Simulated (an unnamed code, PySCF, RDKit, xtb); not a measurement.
# TiH3S3F: ranking a sample of isomers

A sample of isomers of TiH3S3F is drawn. Aim: find which of them has the lowest free energy at 298.15 K, then its properties. The sample is small against all isomers, and the most stable one of this formula need not be in it. One structure proposed beforehand is put among the starts (marked given), to see whether the search confirms or beats it.

Plan: many cheap relaxations first (GFN2-xTB), then density-functional screening, relaxation at PBE0-D4/def2-SVP, vibrations (at GFN2-xTB) and a final energy. The numbers are computed, not measured.

1 further run of the same task is left out (set aside as unsound or not needed).

## 1. Candidates

Isomers were drawn by moving bonds and hydrogen atoms under normal valences; this is a sample, not all of them. O–O, O–halogen and N–halogen bonds and N–N–N chains are not drawn. That gives 1 candidate.

```
label                   SMILES     spin
 c927  [F][Ti]([SH])([SH])[SH]  singlet
```

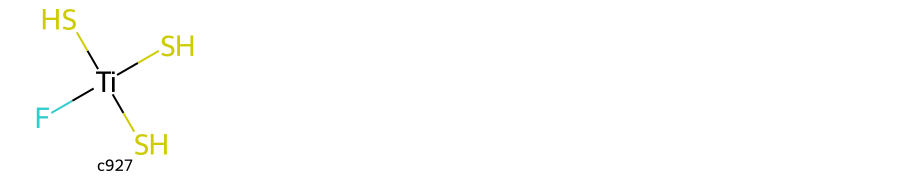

Structural formulas of the candidates.

Candidates are built by distance geometry, with a force field where one applies, in up to four conformers (letters a to d). 6 more come from a given structure, shaken or with two atoms exchanged.

## 2. Search with GFN2-xTB

All 8 starts are relaxed the same way. One of them, c215 (given structure with two atoms exchanged), in full:

start.xyz

```xyz
8
c215
F      0.740200     1.109000    -1.864500
S      0.456800     0.821600     2.030700
S     -2.262500     1.520200     0.016200
S     -1.326900    -1.841500    -0.211100
Ti    -0.728400     0.480100    -0.001900
H      1.492400    -0.069800     1.650400
H      1.662400     0.142000    -1.507800
H      0.058100    -2.218700    -0.167700
```

On the command line:

```console
$ xtb start.xyz --gfn 2 --opt
```

Log, shortened:

```text
* xtb version 6.7.1
[...]
          :  # basis functions                  47          :
[...]
          :  # electrons                        32          :
[...]
          :  Hamiltonian                  GFN2-xTB          :
[...]
          :  net charge                          0          :
          :  unpaired electrons                  0          :
[...]
   *** convergence criteria satisfied after 21 iterations ***
[...]
   *** GEOMETRY OPTIMIZATION CONVERGED AFTER 85 ITERATIONS ***
[...]
   *** convergence criteria satisfied after 3 iterations ***
[...]
         ::                     SUMMARY                     ::
         :::::::::::::::::::::::::::::::::::::::::::::::::::::
         :: total energy             -17.741119065651 Eh    ::
         :: gradient norm              0.000978382294 Eh/a0 ::
         :: HOMO-LUMO gap              1.812985341230 eV    ::
         ::.................................................::
         :: SCC energy               -17.807475608731 Eh    ::
         :: -> isotropic ES            0.055969634199 Eh    ::
         :: -> anisotropic ES         -0.000228677992 Eh    ::
         :: -> anisotropic XC          0.002739995663 Eh    ::
         :: -> dispersion             -0.006591168681 Eh    ::
         :: repulsion energy           0.066356543080 Eh    ::
         :: add. restraining           0.000000000000 Eh    ::
         :: total charge              -0.000000000000 e     ::
         :::::::::::::::::::::::::::::::::::::::::::::::::::::
[...]
        16        2.0000           -0.4133493             -11.2478 (HOMO)
        17                         -0.3467233              -9.4348 (LUMO)
[...]
     #   Z          covCN         q      C6AA      α(0)
     1   9          0.664    -0.378    13.266     4.299
     2  16          1.753    -0.345   156.124    21.032
     3  16          1.753    -0.347   156.194    21.036
     4  16          1.753    -0.346   156.153    21.034
     5  22          3.156     0.849   104.990    25.021
     6   1          0.923     0.190     1.154     1.680
     7   1          0.922     0.188     1.162     1.686
     8   1          0.922     0.189     1.155     1.681
[...]
     #   Z sym  total        # sym  WBO       # sym  WBO       # sym  WBO
 ---------------------------------------------------------------------------
     1   9      1.098 --     5      0.989
     2  16      2.274 --     5      1.216     6      0.915
     3  16      2.270 --     5      1.211     7      0.915
     4  16      2.274 --     5      1.216     8      0.916
     5  22      4.764 --     2      1.216     4      1.216     3      1.211
                             1      0.989
     6   1      0.964 --     2      0.915
     7   1      0.965 --     3      0.915
     8   1      0.964 --     4      0.916
 ---------------------------------------------------------------------------
[...]
molecular dipole:
                 x           y           z       tot (Debye)
 q only:        0.291      -0.134      -0.176
   full:        0.786      -0.213      -0.454       2.369
molecular quadrupole (traceless):
[...]
          | TOTAL ENERGY              -17.741119065651 Eh   |
          | GRADIENT NORM               0.000978382294 Eh/α |
          | HOMO-LUMO GAP               1.812985341230 eV   |
           -------------------------------------------------
[...]
```

## 3. What the search left

8 of the 8 relaxations converged; 4 ended on a minimum already found. 4 distinct structures remain:

```
label    start             SMILES after     spin  energy (kcal/mol)
c927b    drawn  [F][Ti]([SH])([SH])[SH]  singlet                0.0
 c310  altered  [F][Ti]([SH])([SH])[SH]  singlet                0.9
 c798  altered  [F][Ti]([SH])([SH])[SH]  triplet               46.5
 c124  altered  [F][Ti]([SH])([SH])[SH]  triplet               47.5
```

GFN2-xTB has no spin polarisation, so it can't rank spin states and is rough for open shells.

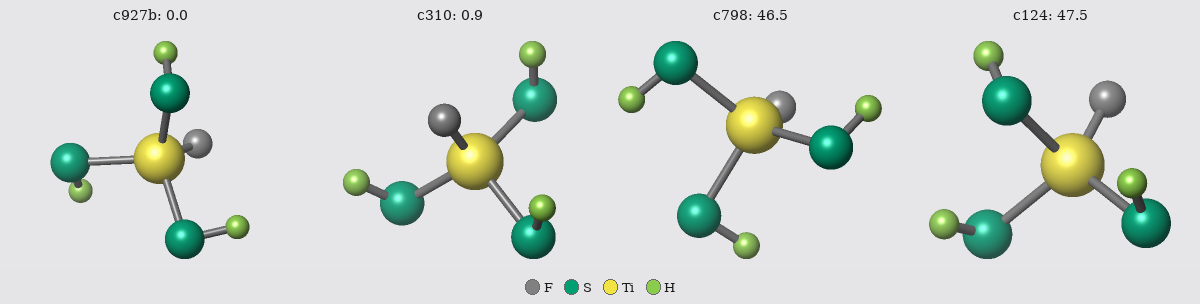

The 4 lowest minima that did not fall apart, with their GFN2-xTB energies in kcal/mol.

## 4. Screening with a density functional

A choice of the minima (the low ones first, few conformers of a pattern, up to a cap) and the lowest that fell apart get a single point at r2SCAN-D4/def2-SVP on the tight-binding geometry, and one at HF/STO-3G for comparison. The first, c927b:

input.yaml

```yaml
basis:
  gaussian: {orbitals: def2-SVP}
crystal:
  periodic: [false, false, false]
  atoms:
    - symbol: F
      position_ang: [-1.808712, -1.006974, 0.298142]
    - symbol: S
      position_ang: [0.661594, -3.114549, 0.817524]
    - symbol: S
      position_ang: [1.044206, 0.580939, 0.674973]
    - symbol: S
      position_ang: [0.082842, -1.298471, -2.379971]
    - symbol: Ti
      position_ang: [-0.162429, -1.194539, -0.110047]
    - symbol: H
      position_ang: [-0.425177, -3.830026, 0.482093]
    - symbol: H
      position_ang: [0.439961, 0.559626, 1.873417]
    - symbol: H
      position_ang: [-0.710137, -0.236116, -2.589692]
magnetization: {spin_polarized: false}
hamiltonian: {xc: r2scan, dispersion: d4}
scf: {lower_state_search: off}
output: {orbitals: {seedname: orbitals}}
```

On the command line:

```console
$ dft run input.yaml --threads 2 --pin off --max-ram 5220MiB --events-out events.jsonl --progress --plain --runs-dir runs
```

Log, shortened:

```text
Warning: RAYON_NUM_THREADS=2 ignored (pool sized by the plan → 2); use --threads N
Functional definition: r2SCAN
  name "r2SCAN"
[...]
1317 factors; their error is unknown
[...]
mean field -58373.74057943 eV, -2145.1953991517 hartree, gradient 5.5e-6 eV, S^2 0.000000; 0 other end points of the search recorded, 0 dependent functions left out
reference -58373.74061852 eV, -2145.1954005880 hartree; 41, 41 occupied and 73, 73 virtual orbitals, 1317 factors
Total energy: -58373.80615761 eV, -2145.1978091051 hartree
Checks for a lower state left out: stability, starts, cluster_reference, orbital_swaps, neighbouring_geometries, increment
```

It took 3.3 s on 2 threads of Arm Neoverse V1, shared host; peak memory 0.17 GiB.

Relative energies in kcal/mol, each column from its lowest structure that stays in one piece:

```
label                   SMILES     spin  GFN2-xTB  HF/STO-3G  r2SCAN-D4/def2-SVP
c927b  [F][Ti]([SH])([SH])[SH]  singlet       0.0        0.0                 0.0
 c310  [F][Ti]([SH])([SH])[SH]  singlet       0.9        2.6                 3.3
 c798  [F][Ti]([SH])([SH])[SH]  triplet      46.5      103.5                53.0
 c124  [F][Ti]([SH])([SH])[SH]  triplet      47.5      106.5                54.6
```

## 5. Refinement at PBE0-D4/def2-SVP

3 candidates are relaxed at PBE0-D4/def2-SVP (chosen among the lowest in one piece, with other spins of them). The first, c927b:

input.yaml

```yaml
crystal:
  periodic: [false, false, false]
  atoms:
    - {symbol: F, position_ang: [-1.808712, -1.006974, 0.298142]}
    - {symbol: S, position_ang: [0.661594, -3.114549, 0.817524]}
    - {symbol: S, position_ang: [1.044206, 0.580939, 0.674973]}
    - {symbol: S, position_ang: [0.082842, -1.298471, -2.379971]}
    - {symbol: Ti, position_ang: [-0.162429, -1.194539, -0.110047]}
    - {symbol: H, position_ang: [-0.425177, -3.830026, 0.482093]}
    - {symbol: H, position_ang: [0.439961, 0.559626, 1.873417]}
    - {symbol: H, position_ang: [-0.710137, -0.236116, -2.589692]}
basis:
  gaussian:
    orbitals: def2-SVP
hamiltonian:
  xc: {name: PBE0}
  dispersion: d4
scf:
  lower_state_search: "off"
relax:
  f_tol: 0.006
```

On the command line:

```console
$ dft run input.yaml --threads 2 --pin off --max-ram 5220MiB --events-out events.jsonl --progress --plain --runs-dir runs
```

Log, shortened:

```text
Warning: RAYON_NUM_THREADS=2 ignored (pool sized by the plan → 2); use --threads N
[...]
Functional definition: PBE0
  name "PBE0"
[...]
1215 factors; integrals over basis functions are off by at most 2.2e-4 eV
[...]
mean field -58357.58993557 eV, -2144.6018739370 hartree, gradient 2.8e-6 eV, S^2 0.000000; 0 other end points of the search recorded, 0 dependent functions left out
[...]
reference -58357.59000920 eV, -2144.6018766427 hartree; 41, 41 occupied and 73, 73 virtual orbitals, 1215 factors
relax step   1: F+E_penalty+E_count = -58357.83004846 eV  Δ(F+E_penalty+E_count) = +0.000e0 eV  max|allowed force component| = 7.378e-1 eV/Å  Δτ_max = 0.0000 Å  (17 SCF iters, accepted)
[...]
relax step   6: F+E_penalty+E_count = -58357.89624084 eV  Δ(F+E_penalty+E_count) = -3.977e-4 eV  max|allowed force component| = 7.540e-3 eV/Å  Δτ_max = 0.0118 Å  (24 SCF iters, accepted)
[...]
Total energy: -58357.89632043 eV, -2144.6131333728 hartree
Atom 0 at    -1.865933    -0.986410     0.307741 Å, force     0.000721    -0.000040    -0.000193 eV/Å
Atom 1 at     0.702618    -3.067733     0.763136 Å, force     0.000134    -0.000001     0.000125 eV/Å
Atom 2 at     1.096644     0.510324     0.653867 Å, force     0.000201    -0.000027    -0.000007 eV/Å
Atom 3 at     0.165872    -1.290197    -2.322308 Å, force     0.000136    -0.000029     0.000007 eV/Å
Atom 4 at    -0.189932    -1.183335    -0.097425 Å, force    -0.000493     0.000183     0.000154 eV/Å
Atom 5 at    -0.435684    -3.741309     0.455117 Å, force    -0.000172     0.000032    -0.000117 eV/Å
Atom 6 at     0.395127     0.520605     1.816661 Å, force    -0.000224    -0.000064     0.000020 eV/Å
Atom 7 at    -0.746565    -0.302056    -2.510351 Å, force    -0.000303    -0.000056     0.000011 eV/Å
Dipole moment:    -0.304112     0.035804     0.073754 e Å
Checks for a lower state left out: stability, starts, cluster_reference, orbital_swaps, neighbouring_geometries, increment
```

Wall time 23 s (2 threads of Arm Neoverse V1, shared host); peak memory 0.26 GiB.

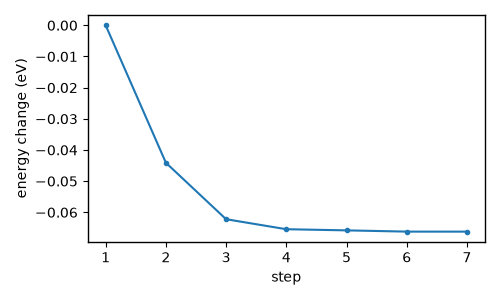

Energy along the run, all evaluated steps.

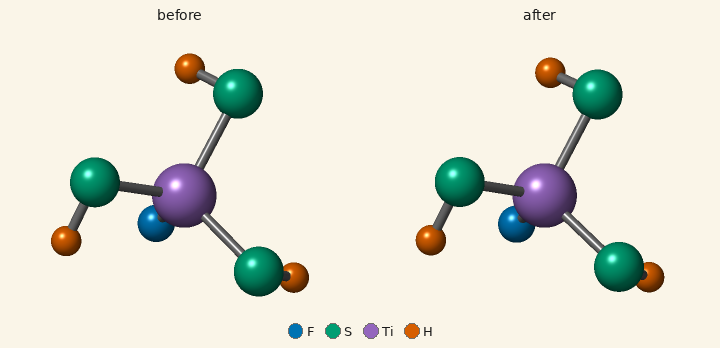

Before and after, at one scale.

After the run. Bond lengths: F1–Ti5 1.735 Å, S2–Ti5 2.256 Å, S3–Ti5 2.256 Å, S4–Ti5 2.256 Å, S2–H6 1.358 Å, S3–H7 1.358 Å, S4–H8 1.358 Å. Angles: F1–Ti5–S2 112.8°, F1–Ti5–S3 112.8°, F1–Ti5–S4 112.8°, S2–Ti5–S3 105.9°, S2–Ti5–S4 105.9°, S3–Ti5–S4 105.9°, Ti5–S2–H6 89.8°, Ti5–S3–H7 89.8°, Ti5–S4–H8 89.8°.

## 6. Ranking at PBE0-D4/def2-SVP

```
label     spin  r2SCAN-D4/def2-SVP (kcal/mol)  PBE0-D4/def2-SVP, relaxed (kcal/mol)     time                   note
 c310  singlet                            3.3                                   0.0     47 s  same minimum as c927b
c927b  singlet                            0.0                                   0.0     23 s                       
 c798  triplet                           53.0                                  36.2  5.4 min
```

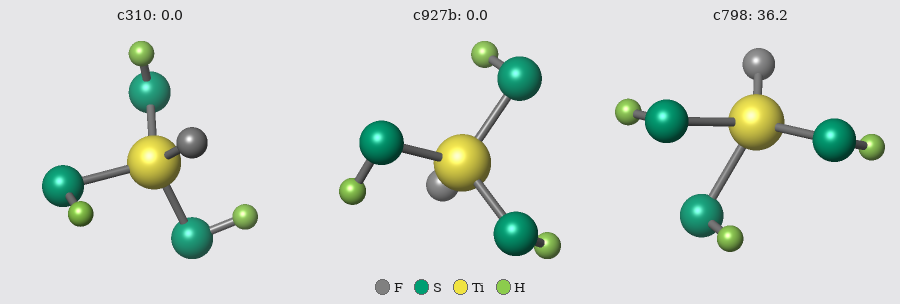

The relaxed structures, with energies at PBE0-D4/def2-SVP in kcal/mol.

## 7. Are they minima? Harmonic frequencies

The lowest few in one piece go on as finalists. In this search the thermal terms come from GFN2-xTB at its own nearest minimum. The first, c927b:

start.xyz

```xyz
8
c927b
F     -1.865933    -0.986410     0.307741
S      0.702618    -3.067733     0.763136
S      1.096644     0.510324     0.653867
S      0.165872    -1.290197    -2.322308
Ti    -0.189932    -1.183335    -0.097425
H     -0.435684    -3.741309     0.455117
H      0.395127     0.520605     1.816661
H     -0.746565    -0.302056    -2.510351
```

On the command line:

```console
$ xtb start.xyz --gfn 2 --ohess tight
```

Log, shortened:

```text
* xtb version 6.7.1
[...]
          :  # basis functions                  47          :
[...]
          :  # electrons                        32          :
[...]
          :  Hamiltonian                  GFN2-xTB          :
[...]
          :  net charge                          0          :
          :  unpaired electrons                  0          :
[...]
   *** convergence criteria satisfied after 12 iterations ***
[...]
   *** GEOMETRY OPTIMIZATION CONVERGED AFTER 11 ITERATIONS ***
[...]
   *** convergence criteria satisfied after 3 iterations ***
[...]
         ::                     SUMMARY                     ::
         :::::::::::::::::::::::::::::::::::::::::::::::::::::
         :: total energy             -17.741153186431 Eh    ::
         :: gradient norm              0.000113281479 Eh/a0 ::
         :: HOMO-LUMO gap              1.865317680037 eV    ::
         ::.................................................::
         :: SCC energy               -17.807343682590 Eh    ::
         :: -> isotropic ES            0.055907005596 Eh    ::
         :: -> anisotropic ES         -0.000239871507 Eh    ::
         :: -> anisotropic XC          0.002765715978 Eh    ::
         :: -> dispersion             -0.006587881603 Eh    ::
         :: repulsion energy           0.066190496158 Eh    ::
         :: add. restraining           0.000000000000 Eh    ::
         :: total charge              -0.000000000000 e     ::
         :::::::::::::::::::::::::::::::::::::::::::::::::::::
[...]
        16        2.0000           -0.4143970             -11.2763 (HOMO)
        17                         -0.3458477              -9.4110 (LUMO)
[...]
     #   Z          covCN         q      C6AA      α(0)
     1   9          0.664    -0.378    13.268     4.300
     2  16          1.753    -0.346   156.141    21.033
     3  16          1.753    -0.346   156.142    21.033
     4  16          1.753    -0.346   156.141    21.033
     5  22          3.156     0.849   104.997    25.022
     6   1          0.922     0.189     1.157     1.682
     7   1          0.922     0.189     1.157     1.682
     8   1          0.922     0.189     1.157     1.682
[...]
          | TOTAL ENERGY              -17.741153186432 Eh   |
          | TOTAL ENTHALPY            -17.704789661608 Eh   |
          | TOTAL FREE ENERGY         -17.752953167889 Eh   |
          | GRADIENT NORM               0.000113299866 Eh/α |
[...]
```

## 8. Thermal terms of the finalists

As xtb prints them, at 298.15 K, with its own treatment of low modes:

```
label                   SMILES     spin  lowest mode (cm⁻¹)  zero-point (kcal/mol)  G − E (kcal/mol)
c927b  [F][Ti]([SH])([SH])[SH]  singlet                  61                   15.6              -7.4
 c798  [F][Ti]([SH])([SH])[SH]  triplet                  43                   15.5              -8.0
```

## 9. Energies at the top level

Single points at CCSD(T)/def2-SVP + MP2/def2-TZVPP - MP2/def2-SVP on the refined geometries decide the order.

c927b, CCSD(T)/def2-SVP:

input.yaml

```yaml
crystal:
  periodic: [false, false, false]
  atoms:
    - {symbol: F, position_ang: [-1.865933, -0.986410, 0.307741]}
    - {symbol: S, position_ang: [0.702618, -3.067733, 0.763136]}
    - {symbol: S, position_ang: [1.096644, 0.510324, 0.653867]}
    - {symbol: S, position_ang: [0.165872, -1.290197, -2.322308]}
    - {symbol: Ti, position_ang: [-0.189932, -1.183335, -0.097425]}
    - {symbol: H, position_ang: [-0.435684, -3.741309, 0.455117]}
    - {symbol: H, position_ang: [0.395127, 0.520605, 1.816661]}
    - {symbol: H, position_ang: [-0.746565, -0.302056, -2.510351]}
basis:
  gaussian:
    orbitals: def2-SVP
correlation:
  method: ccsd_t
  frozen_orbitals: {H: 0, S: 5, F: 1, Ti: 5}
```

On the command line:

```console
$ dft run input.yaml --threads 2 --pin off --max-ram 5220MiB --events-out events.jsonl --progress --plain --runs-dir runs
```

Log, shortened:

```text
Warning: RAYON_NUM_THREADS=2 ignored (pool sized by the plan → 2); use --threads N
Functional definition: HF
  name "HF"
[...]
1109 factors; integrals over basis functions are off by at most 1.2e-3 eV
[...]
mean field -58280.43680974 eV, -2141.7665488590 hartree, gradient 2.6e-6 eV, S^2 0.000000; 0 other end points of the search recorded, 0 dependent functions left out
21 core orbitals not correlated: weight in the atoms' cores, before any rotation towards them, 1.000 or more for the frozen orbitals, at most 0.000 for the correlated occupied ones
reference -58280.43680974 eV, -2141.7665488590 hartree; 20, 20 occupied and 73, 73 virtual orbitals, 1109 factors
second order -24.96091612 eV of doubles, -0.00000000 eV of singles
cycle   1  -24.23104578 eV  change    7.3e-1 eV  update   2.9e-1
[...]
cycle  14  -25.67737492 eV  change    4.0e-5 eV  update   1.4e-5
perturbative correction -1.34209429 eV, -0.0493210554 hartree
Total energy: -58307.45627894 eV, -2142.7594960378 hartree
```

It took 17 s on 2 threads of Arm Neoverse V1, shared host; peak memory 0.53 GiB.

## 10. c927b at MP2/def2-TZVPP

input.yaml: that of step 9 with these lines changed.

```diff
@@ -12,6 +12,3 @@
 basis:
-  gaussian:
-    orbitals: def2-SVP
-correlation:
-  method: ccsd_t
-  frozen_orbitals: {H: 0, S: 5, F: 1, Ti: 5}
+  gaussian: {orbitals: def2-TZVPP}
+correlation: {method: mp2, frozen_orbitals: {H: 0, S: 5, F: 1, Ti: 5}}
```

On the command line:

```console
$ dft run input.yaml --threads 2 --pin off --max-ram 5220MiB --events-out events.jsonl --progress --plain --runs-dir runs
```

Log:

```text
Warning: RAYON_NUM_THREADS=2 ignored (pool sized by the plan → 2); use --threads N
[... 2 set-up lines as earlier in the session ...]
  exchange = exact_x
  correlation = 0
1602 factors; integrals over basis functions are off by at most 8.9e-4 eV
mean field evaluation 1: about -58292.2626 eV, gradient 5.1e1 eV
mean field evaluation 2: about -58292.5301 eV, gradient 5.1e1 eV
mean field evaluation 4: about -58298.4903 eV, gradient 7.9e0 eV
mean field evaluation 8: about -58298.7048 eV, gradient 1.1e0 eV
mean field evaluation 16: about -58298.7175 eV, gradient 2.7e-6 eV
mean field -58298.71745993 eV, -2142.4383503625 hartree, gradient 2.9e-6 eV, S^2 0.000000; 0 other end points of the search recorded, 0 dependent functions left out
21 core orbitals not correlated: weight in the atoms' cores, before any rotation towards them, 1.000 or more for the frozen orbitals, at most 0.000 for the correlated occupied ones
reference -58298.71745993 eV, -2142.4383503625 hartree; 20, 20 occupied and 222, 222 virtual orbitals, 1602 factors
second order -33.70858227 eV of doubles, -0.00000000 eV of singles
Total energy: -58332.42604220 eV, -2143.6771179125 hartree
```

It took 10 s on 2 threads of Arm Neoverse V1, shared host; peak memory 0.74 GiB.

## 11. c798 at CCSD(T)/def2-SVP

input.yaml

```yaml
basis:
  gaussian:
    orbitals: def2-SVP
crystal:
  periodic: [false, false, false]
  atoms:
    - symbol: F
      position_ang: [-1.436389, 2.062997, 0.226656]
    - symbol: S
      position_ang: [0.971838, -0.055919, 1.657567]
    - symbol: S
      position_ang: [0.938180, 0.778169, -2.063373]
    - symbol: S
      position_ang: [-0.954089, -1.647666, 0.297703]
    - symbol: Ti
      position_ang: [-0.414761, 0.707985, -0.198915]
    - symbol: H
      position_ang: [-0.007815, -0.051362, 2.592480]
    - symbol: H
      position_ang: [-0.138723, 1.001343, -2.861284]
    - symbol: H
      position_ang: [0.051189, -2.022514, -0.528777]
magnetization:
  spin_polarized: true
  initial_magnetization: 2
correlation:
  method: ccsd_t
  frozen_orbitals: {H: 0, S: 5, F: 1, Ti: 5}
scf:
  omitted_lower_state_checks: [cluster_reference]
```

On the command line:

```console
$ dft run input.yaml --threads 2 --pin off --max-ram 5220MiB --events-out events.jsonl --progress --plain --runs-dir runs
```

Log, shortened:

```text
Warning: RAYON_NUM_THREADS=2 ignored (pool sized by the plan → 2); use --threads N
[... 2 set-up lines as earlier in the session ...]
[...]
1115 factors; integrals over basis functions are off by at most 1.1e-3 eV
[...]
mean field -58280.73475690 eV, -2141.7774982151 hartree, gradient 2.8e-6 eV, S^2 2.025687; 9 other end points of the search recorded, 0 dependent functions left out
21 core orbitals not correlated: weight in the atoms' cores, before any rotation towards them, 1.000 or more for the frozen orbitals, at most 0.000 for the correlated occupied ones
reference -58280.73475690 eV, -2141.7774982151 hartree; 21, 19 occupied and 72, 74 virtual orbitals, 1115 factors
second order -22.37142468 eV of doubles, -0.00000000 eV of singles
cycle   1  -23.16935267 eV  change   -8.0e-1 eV  update   1.6e-1
[...]
cycle  21  -24.08528022 eV  change   -3.4e-6 eV  update   4.9e-5
perturbative correction -0.82347937 eV, -0.0302623086 hartree
Total energy: -58305.64351648 eV, -2142.6928782460 hartree
Checks for a lower state left out: cluster_reference
```

Run time: 92 s. Hardware: 2 threads of Arm Neoverse V1, shared host; peak memory 1.2 GiB.

(Part 1 of 2 ends here.)
